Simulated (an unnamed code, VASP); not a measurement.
## Cross-check of CF4 between VASP and the unnamed code

Aim: how closely do two programs agree when they are given the same cell, functional and k mesh? The structure shown is the end of the VASP relaxation below.

Calculated with the unnamed code; plane waves, with VASP 6.6.1 beside it; single point at revPBE with D3(BJ).

## Step 1: Starting point

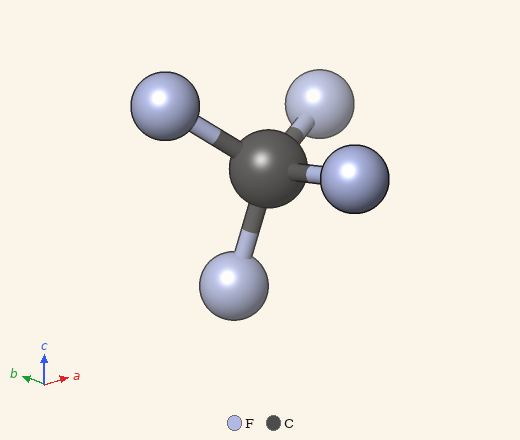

The starting structure, seen from a free direction (fluorine light blue, carbon dark grey).

The cell holds 5 atoms: 4 F and 1 C. Its edges and angles: a = 14.000 Å, b = 13.500 Å, c = 15.000 Å, α = 90.0°, β = 90.0°, γ = 90.0°. Vacuum lies along a, b and c.

As a file:

```xyz
5
Lattice="14.0000 0.0000 0.0000 0.0000 13.5000 0.0000 0.0000 0.0000 15.0000" Properties=species:S:1:pos:R:3
F     5.9191    7.6996    8.5413
F     8.0755    7.6951    8.0887
F     6.9240    5.8189    7.9841
F     6.6097    7.3908    6.4712
C     6.8820    7.1510    7.7713
```

## Step 2: VASP: relaxation, revPBE with D3(BJ)

This run makes the geometry at which the two programs are then compared.

Lines of VASP's logs that name or quote its potential files are left out.

Contents of INCAR:

```
SYSTEM = CF4
PREC = Normal
ENCUT = 400
EDIFF = 1E-05
NELM = 120
ISMEAR = 0
SIGMA = 0.01
LREAL = Auto
ALGO = Fast
GGA = RE
IVDW = 12
NBANDS = 22
LORBIT = 11
LWAVE = .FALSE.
LCHARG = .FALSE.
NCORE = 4
IBRION = 2
NSW = 40
ISIF = 2
EDIFFG = -0.03
POTIM = 0.4
MAXMIX = 40
ISYM = 0
```

Contents of POSCAR:

```
CF4
1.0
   14.0000000000      0.0000000000      0.0000000000
    0.0000000000     13.5000000000      0.0000000000
    0.0000000000      0.0000000000     15.0000000000
F C
4 1
Direct
    0.4211452500      0.5712991100      0.5706266700
    0.5788547500      0.5709491300      0.5397533200
    0.4946293900      0.4287008900      0.5325999900
    0.4716757600      0.5478857600      0.4293733300
    0.4915776000      0.5297099800      0.5180866600
```

Contents of KPOINTS:

```
Automatic mesh
0
Gamma
1 1 1
0 0 0
```

PAW data sets: F and C (PBE family, release 64).

Launch:

```
> mpirun -np 4 vasp_gam
```

Numbers of over 12 decimals in the logs are rounded to 6 here.

Output:

```text
[banner, memory and clock lines left out]
running    4 mpi-ranks, on    1 nodes
 distrk:  each k-point on    4 cores,    1 groups
 distr:  one band on    4 cores,    1 groups

 POSCAR found type information on POSCAR F C
 POSCAR found :  2 types and       5 ions
|                                                                             |
|               ----> ADVICE to this user running VASP <----                  |
|                                                                             |
|     You have a (more or less) 'small supercell' and for smaller cells       |
|     it is recommended to use the reciprocal-space projection scheme!        |
|     The real-space optimization is not efficient for small cells and it     |
|     is also less accurate ...                                               |
|     Therefore, set LREAL=.FALSE. in the INCAR file.                         |
|                                                                             |

|                                                                             |
|               ----> ADVICE to this user running VASP <----                  |
|                                                                             |
|     You enforced a specific xc type in the INCAR file but a different       |
|     [... a line on the potential file left out ...]
|     I HOPE YOU KNOW WHAT YOU ARE DOING!                                     |
|                                                                             |

 LDA part: xc-table for (Slater+PW92), standard interpolation
 POSCAR, INCAR and KPOINTS ok, starting setup
 FFT: planning ... GRIDC
 FFT: planning ... GRID_SOFT
 FFT: planning ... GRID
 WAVECAR not read
 entering main loop
       N       E                     dE             d eps       ncg     rms          rms(c)
DAV:   1     0.363470050892E+03    0.36347E+03   -0.79218E+03    60   0.695E+02
DAV:   2     0.159450163449E+03   -0.20402E+03   -0.19573E+03    80   0.157E+02
DAV:   3     0.393039473063E+01   -0.15552E+03   -0.15445E+03    72   0.101E+02
DAV:   4    -0.258035349822E+02   -0.29734E+02   -0.29694E+02    56   0.623E+01
DAV:   5    -0.262885277276E+02   -0.48499E+00   -0.48493E+00    56   0.881E+00    0.944E+00
RMM:   6    -0.244347180543E+02    0.18538E+01   -0.85723E+00    44   0.166E+01    0.419E+00
RMM:   7    -0.245133638049E+02   -0.78646E-01   -0.16450E+00    45   0.695E+00    0.245E+00
RMM:   8    -0.245337952076E+02   -0.20431E-01   -0.17849E-01    45   0.304E+00    0.421E-01
RMM:   9    -0.245404660507E+02   -0.66708E-02   -0.38006E-02    51   0.106E+00    0.204E-01
RMM:  10    -0.245405723532E+02   -0.10630E-03   -0.83598E-03    44   0.633E-01    0.110E-01
RMM:  11    -0.245406189463E+02   -0.46593E-04   -0.22900E-03    44   0.340E-01    0.589E-02
RMM:  12    -0.245408354224E+02   -0.21648E-03   -0.58512E-04    49   0.141E-01    0.547E-02
RMM:  13    -0.245407989044E+02    0.36518E-04   -0.17926E-04    44   0.837E-02    0.216E-02
RMM:  14    -0.245408809813E+02   -0.82077E-04   -0.37227E-04    44   0.995E-02    0.221E-02
RMM:  15    -0.245408785601E+02    0.24212E-05   -0.31443E-05    33   0.363E-02
   1 F= -.24675804E+02 E0= -.24675804E+02  d E =-.246758E+02
 curvature:   0.00 expect dE= 0.000E+00 dE for cont linesearch  0.000E+00
 trial: gam= 0.00000 g(F)=  0.343E+00 g(S)=  0.000E+00 ort = 0.000E+00 (trialstep = 0.100E+01)
 search vector abs. value=  0.343E+00
 bond charge predicted
       N       E                     dE             d eps       ncg     rms          rms(c)
DAV:   1    -0.244170045481E+02    0.12388E+00   -0.99652E+01    50   0.838E+01    0.288E+00
RMM:   2    -0.247337384046E+02   -0.31673E+00   -0.37201E+00    44   0.131E+01    0.253E+00
RMM:   3    -0.249503709535E+02   -0.21663E+00   -0.92454E-01    44   0.650E+00    0.379E+00
RMM:   4    -0.245793967095E+02    0.37097E+00   -0.53836E-01    44   0.490E+00    0.175E+00
RMM:   5    -0.245543216611E+02    0.25075E-01   -0.62956E-01    46   0.425E+00    0.239E-01
RMM:   6    -0.245628323942E+02   -0.85107E-02   -0.43472E-02    45   0.150E+00    0.132E-01
RMM:   7    -0.245663638854E+02   -0.35315E-02   -0.18282E-02    48   0.733E-01    0.209E-01
RMM:   8    -0.245661210143E+02    0.24287E-03   -0.15302E-03    46   0.245E-01    0.214E-01
RMM:   9    -0.245655852916E+02    0.53572E-03   -0.14930E-03    44   0.220E-01    0.118E-01
RMM:  10    -0.245656580166E+02   -0.72725E-04   -0.38999E-03    44   0.350E-01    0.425E-02
RMM:  11    -0.245656405438E+02    0.17473E-04   -0.21460E-04    44   0.106E-01    0.181E-02
RMM:  12    -0.245656339870E+02    0.65569E-05   -0.27143E-04    44   0.916E-02    0.177E-02
RMM:  13    -0.245656757635E+02   -0.41777E-04   -0.41431E-05    36   0.442E-02    0.206E-03
RMM:  14    -0.245657097152E+02   -0.33952E-04   -0.36666E-05    34   0.372E-02    0.129E-02
RMM:  15    -0.245657195982E+02   -0.98830E-05   -0.11776E-05    28   0.228E-02
   2 F= -.24702738E+02 E0= -.24702738E+02  d E =-.269343E-01
 trial-energy change:   -0.026934  1 .order   -0.006251   -0.343028    0.330526
 step:   0.5548(harm=  0.5093)  dis= 0.03143  next Energy=   -24.774490 (dE=-0.987E-01)
 bond charge predicted
       N       E                     dE             d eps       ncg     rms          rms(c)
DAV:   1    -0.246080483559E+02   -0.42339E-01   -0.19663E+01    56   0.367E+01    0.137E+00
RMM:   2    -0.246316467558E+02   -0.23598E-01   -0.43746E-01    44   0.515E+00    0.237E-01
RMM:   3    -0.246381502536E+02   -0.65035E-02   -0.42475E-02    44   0.160E+00    0.191E-01
RMM:   4    -0.246388756013E+02   -0.72535E-03   -0.63410E-03    44   0.562E-01    0.181E-01
RMM:   5    -0.246382120677E+02    0.66353E-03   -0.17344E-03    44   0.343E-01    0.109E-01
RMM:   6    -0.246383702288E+02   -0.15816E-03   -0.26040E-04    44   0.123E-01    0.118E-01
RMM:   7    -0.246381685800E+02    0.20165E-03   -0.21037E-04    44   0.795E-02    0.900E-02
RMM:   8    -0.246380378789E+02    0.13070E-03   -0.13050E-03    44   0.189E-01    0.134E-02
RMM:   9    -0.246380934542E+02   -0.55575E-04   -0.90861E-05    43   0.648E-02    0.233E-02
RMM:  10    -0.246380932906E+02    0.16354E-06   -0.34951E-05    32   0.356E-02
   3 F= -.24774235E+02 E0= -.24774235E+02  d E =-.984307E-01
 curvature:  -0.25 expect dE=-0.449E-05 dE for cont linesearch -0.767E-08
 trial: gam=-0.00025 g(F)=  0.178E-04 g(S)=  0.000E+00 ort = 0.102E-03 (trialstep = 0.911E+00)
 search vector abs. value=  0.178E-04
 reached required accuracy - stopping structural energy minimisation
```

From OUTCAR (step 2):

```text
ion  position               nearest neighbor table
   1  0.421  0.571  0.571-   5 1.38
   2  0.579  0.571  0.540-   5 1.38
   3  0.495  0.429  0.533-   5 1.38
   4  0.472  0.548  0.429-   5 1.38
   5  0.492  0.530  0.518-   2 1.38   4 1.38   1 1.38   3 1.38

 Found      1 irreducible k-points:

   k-points           NKPTS =      1   k-points in BZ     NKDIM =      1   number of bands    NBANDS=     22

   dimension x,y,z NGX =    70 NGY =   70 NGZ =   80
   dimension x,y,z NGXF=   140 NGYF=  140 NGZF=  160

   ENCUT  =  400.0 eV  29.40 Ry    5.42 a.u.  22.83 22.02 24.46*2*pi/ulx,y,z

   NELECT =      32.0000    total number of electrons

 k-points in reciprocal lattice and weights: Automatic mesh
   0.00000000  0.00000000  0.00000000       1.000

 Edisp (eV)   -0.13702

 average (electrostatic) potential at core
       1 -87.4974       2 -87.4965       3 -87.4976       4 -87.4949       5 -66.9286

 E-fermi : -10.1919

 k-point     1 :       0.0000    0.0000    0.0000
  band No.  band energies     occupation
    ...
     12     -11.4792      2.00000
     13     -11.4788      2.00000
     14     -10.2860      2.00000
     15     -10.2855      2.00000
     16     -10.2851      2.00000
     17      -0.5019      0.00000
     18       0.3049      0.00000
     19       0.3973      0.00000
     20       0.4612      0.00000
     21       0.5054      0.00000
    ...

 Edisp (eV)   -0.13614

  Total      -4.45109    -4.54071    -4.47981    -0.00137     0.00637    -0.00328
  in kB      -2.51550    -2.56615    -2.53173    -0.00078     0.00360    -0.00185
  external pressure =       -2.54 kB  Pullay stress =        0.00 kB

  energy-cutoff  :      400.00
  volume of cell :     2835.00
      direct lattice vectors                 reciprocal lattice vectors
    14.000000000  0.000000000  0.000000000     0.071428571  0.000000000  0.000000000
     0.000000000 13.500000000  0.000000000     0.000000000  0.074074074  0.000000000
     0.000000000  0.000000000 15.000000000     0.000000000  0.000000000  0.066666667

 POSITION                                       TOTAL-FORCE (eV/Angst)
 -----------------------------------------------------------------------------------
      5.91907      7.69955      8.54130         0.001726      0.002671     -0.000619
      8.07555      7.69512      8.08872         0.004534      0.006481     -0.003460
      6.92397      5.81889      7.98409         0.008963      0.002415      0.001077
      6.60973      7.39076      6.47121        -0.012359     -0.007956      0.006337
      6.88204      7.15103      7.77129        -0.002864     -0.003611     -0.003335
 -----------------------------------------------------------------------------------
    total drift:                                0.005703      0.011488      0.009152

  FREE ENERGIE OF THE ION-ELECTRON SYSTEM (eV)
  ---------------------------------------------------
  free  energy   TOTEN  =       -24.7742346700 eV

  energy  without entropy=      -24.7742346700  energy(sigma->0) =      -24.77423467

 reached required accuracy - stopping structural energy minimisation

 total charge
# of ion       s       p       d       tot
------------------------------------------
    1        1.791   4.395   0.000   6.186
    2        1.791   4.395   0.000   6.186
    3        1.791   4.395   0.000   6.186
    4        1.791   4.395   0.000   6.186
    5        0.785   1.520   0.000   2.305
--------------------------------------------------
tot          7.949  19.099   0.000  27.048
```

## Step 3: unnamed code: single point, revPBE with D3(BJ)

The unnamed code runs on its default PAW (the set named soft_2) files.

The same cell, functional, mesh and smearing now go to the unnamed code, which takes its cutoff from its data sets.

Contents of input.yaml:

```yaml
crystal:
  lattice:
    - [14.0, 0.0, 0.0]
    - [0.0, 13.5, 0.0]
    - [0.0, 0.0, 15.0]
  atoms:
    - { symbol: F, position: [0.42279058, 0.5703371, 0.5694199] }
    - { symbol: F, position: [0.57682466, 0.57000893, 0.5392478] }
    - { symbol: F, position: [0.49456922, 0.43102911, 0.53227259] }
    - { symbol: F, position: [0.4721237, 0.54746358, 0.43141398] }
    - { symbol: C, position: [0.49157459, 0.52970615, 0.5180857] }
hamiltonian:
  xc: revpbe
  pseudopotentials: { kind: paw }
  dispersion: d3bj
kpoints:
  mp_grid: { grid: [1, 1, 1] }
scf:
  occupations: { method: gaussian, width: 0.01 }
  n_extra_bands: 5
output:
  forces: true
  eigenvalues: true
```

Launch:

```
> dft run input.yaml --threads 4 --pin off --max-ram 9216MiB --backend cpu --events-out ev --progress --plain --runs-dir out
```

Output:

```text
scf.n_extra_bands = 5 over 16 filled bands (N_el = 32.0): the run solves 21 bands
Engine: dft, aarch64-unknown-linux-gnu
Pseudopotentials: kind: paw
Pseudopotential: F, paw, valence charge 7, recommended cutoff 420 eV (normal), F.paw
Pseudopotential: C, paw, valence charge 4, recommended cutoff 420 eV (normal), C.paw
Functional definition: revPBE
  parameter kappa = 1.245
  parameter beta = 0.066725
  exchange = pbe_x(kappa = kappa, mu = beta*pi^2/3)
  correlation = pbe_c(beta = beta)
Crystal: 5 atoms, lattice volume = 2835.000 Å³
Basis set: ecut = 420 eV, 55461 PW (Γ), exchange–correlation on 192×192×216 points (8 copies of the dense FFT grid, shifted against one another)
Bands: 21, of which v1, the nominal top of the filled ones, is band 16 counted from 1 (15 counted from 0)
Symmetry: 1 space group operations
Space group: P1 (ITA 1), of the structure as read, at distance tolerance 1.4e-4 Å
k-points: 1
Non-local potential: F, projectors of the file, l = 0: 2, l = 1: 2, l = 2: 1
Non-local potential: C, projectors of the file, l = 0: 2, l = 1: 2, l = 2: 1
PAW form: soft (Blöchl's): semilocal exchange-correlation on the pseudo side does not see the compensation charge
PAW frozen core: F, regenerated for the run's functional, and the local potential with it (the file was generated under x = pbe(κ = 0.804, μ = 0.219515), c = pbe(β = 0.066725))
PAW frozen core: C, regenerated for the run's functional, and the local potential with it (the file was generated under x = pbe(κ = 0.804, μ = 0.219515), c = pbe(β = 0.066725))
PAW one-centre angular grid: F, 110 points (default); XC on 64 Gauss nodes
PAW one-centre angular grid: C, 110 points (default); XC on 64 Gauss nodes
Initial density: superposition of atomic densities (neutral atoms: chi_scale 0, normalization atom), corrected by the library's trained network
Initial wavefunctions: pseudopotential atomic-orbital guess
Functional: x = revpbe(κ = 1.245, μ = 0.219515), c = pbe(β = 0.066725)
SCF iter   1: F=—  HF=-3490.083824 eV  |F-HF|=—  |Δ(HF+E_count)|=         —  Δρ=7.78e-4  dr2=1.25e-2  ethr=1.77e-3  ⟨swp⟩=8.0  Hψ=141  notcnv=0
preconditioner: auto → Resta (q_TF=auto, 1.292 Å⁻¹)  ε∞=1.1  [insulator: Δε(μ)=9.861 eV  Ē_g=13.046 eV  σ=0.010 eV  W_gap=1.00  n_scr=90 (ndim 8)  ℏωp=3.4 eV  f_vac=0.953  D(μ)=0.00/eV (n_scr^D=0)  ε∞_Penn≈1.1  vacuum switching on, ρ_ref=1.2e-2 e/Å³]
SCF iter   2: F=—  HF=-3490.083995 eV  |F-HF|=—  |Δ(HF+E_count)|=   1.72e-4  Δρ=4.46e-4  dr2=2.19e-3  ethr=3.92e-5  ⟨swp⟩=5.0  Hψ=59  notcnv=0  defer=1
SCF iter   3: F=—  HF=-3490.084272 eV  |F-HF|=—  |Δ(HF+E_count)|=   2.77e-4  Δρ=1.62e-4  dr2=3.25e-4  ethr=6.84e-6  ⟨swp⟩=6.0  Hψ=45  notcnv=0  defer=1
SCF iter   4: F=—  HF=-3490.085327 eV  |F-HF|=—  |Δ(HF+E_count)|=   1.06e-3  Δρ=3.53e-5  dr2=2.58e-5  ethr=1.02e-6  ⟨swp⟩=8.0  Hψ=57  notcnv=0  defer=1
SCF iter   5: F=—  HF=-3490.085734 eV  |F-HF|=—  |Δ(HF+E_count)|=   4.07e-4  Δρ=8.15e-6  dr2=9.95e-7  ethr=8.07e-8  ⟨swp⟩=8.0  Hψ=60  notcnv=0  defer=1
SCF iter   6: F=-3490.085765 eV  HF=-3490.085765 eV  |F-HF|=1.55e-7  |Δ(HF+E_count)|=   3.09e-5  Δρ=1.77e-6  dr2=3.39e-8  ethr=3.13e-10  ⟨swp⟩=21.0  Hψ=149  notcnv=0
SCF 1 converged in 6 iterations: F = -3490.085765 eV  dr2 = 3.39e-8
  greatest PAW one-centre occupation: 0.935 electrons in one spin orbital (limit 2), on the F atom at site 1 (counted from 0), in its partial waves of l = 0
SCF converged after 6 iterations
Free energy (F): -3490.085765 eV
Harris-Foulkes:  -3490.085765 eV  (|F-HF|=1.55e-7)
Internal energy: -3490.085765 eV  (E = F + TS)
E sigma→0 (E₀):  -3490.085765 eV
Fermi energy:    -5.310871 eV
--- Per-component energies (eV) ---
  E_band       = -563.583000
  E_kinetic    = 910.293828
  E_local      = -9151.225308  (includes V_loc(G=0)·N_el)
  E_nonlocal   = 314.385791
  E_hartree    = 4047.189949
  E_xc         = -364.860423
  E_vxc        = -464.012341  (∫ρ·V_xc dr)
  E_paw        = -905.296156  (= ΣΔE_a)
  E_vpaw       = -267.413923  (= ΣTr[D̂ρ^β])
  E_aug_tail   = 0.008278  (compensation charges beyond the density's cutoff)
  E_ewald      = 1659.632723
  E_disp       = -0.136141  (pairwise vdW)
  E_core_change = -0.078307  (= ΣΔE_core)
  E_smearing   = -0.000000  (= −TS)
  E_closure    = 0.000000  (closes the sum)
  Σ components = -3490.085765   (vs F -3490.085765, Δ=0.00e0)
--- Forces (eV/Å), atoms counted from 1 ---
  atom   1  F      0.26113186    -0.15164602    -0.21245461
  atom   2  F     -0.32573492    -0.15087351    -0.08939099
  atom   3  F     -0.01204606     0.37087220    -0.06082747
  atom   4  F      0.07608469    -0.06849033     0.36412770
  atom   5  C      0.00056562     0.00014325    -0.00144253
  max |Σ_I F_I| component: 1.21e-5 eV/Å
--- Band table (eV) ---
  k-point 0: bands = [... 12 lower, -11.3641, -10.1963, -10.1962, -10.1960, -0.4258, 0.3962, 0.4796, 0.5413, ... 1 higher]
```

The job ended after 2.8 s (4 threads of Arm Neoverse V2, shared host; peak memory 1.2 GiB).

The column dr2 measures how far the density is from self-consistency, as an energy; F and HF (Harris–Foulkes) agree once it is small.

## Step 4: Differences

Known differences besides the PAW data sets themselves: the cutoff is 420 eV in the unnamed code and 400 eV in VASP (PREC = Normal, projectors in real space); the unnamed code makes its cores anew for this functional, VASP keeps those of its PBE data sets; VASP leaves aspherical gradient terms in its spheres out (LASPH is not set), the unnamed code keeps them. Total energies have different zeros and are not compared.

The two programs side by side:

```
              quantity  unnamed  VASP  difference
gap on the k mesh (eV)   9.770  9.783      -0.013
```

At this near-relaxed geometry the largest component of a force difference is 368 meV/Å.

## Step 5: Further runs

The difference is large enough to ask for its cause, so further runs change the set-up of one program at a time, as the table lists.

```
                                        run  r.m.s. force difference (meV/Å)
                                   as above                              193
         cores kept as stored, as VASP does                              192
  unnamed's larger PAW set (cutoff 1300 eV)                              187
norm-conserving potentials (cutoff 1320 eV)                              216
```

Wall times of the further runs, in the table's order: the unnamed code 2.8 s, the unnamed code 15 s and the unnamed code 13 s, on 4 threads of Arm Neoverse V2, shared host.

## Step 6: What came out

```yaml
r_m_s_force_difference_single_point_revpbe_with_d3_bj: 193 meV/Å
```

The r.m.s. force difference is 193 meV/Å (single point, revPBE with D3(BJ)), beyond the 12 meV/Å picked in this series as the mark of a large difference. For single point, revPBE with D3(BJ): no further run halves the r.m.s. force difference; only the unnamed code's side was varied, and the unnamed code's runs with other potentials lie closer to each other than to VASP, which for this quantity points to VASP's side; this was not tested here. How closely two codes agree says nothing of how well the functional describes the real material.

[Lines on the potential files, build, host, timing and source positions are cut from VASP's logs without a mark.]

[Logs are printed without paths, hosts, clocks, repeated set-up lines and the standing remarks that a program may print on its own settings, such as how far it seeks lower states.]

[Hosts, paths, dates, database ids (printed as entryN), source tags and the programs' standing remarks are cut or masked in the printed files.]
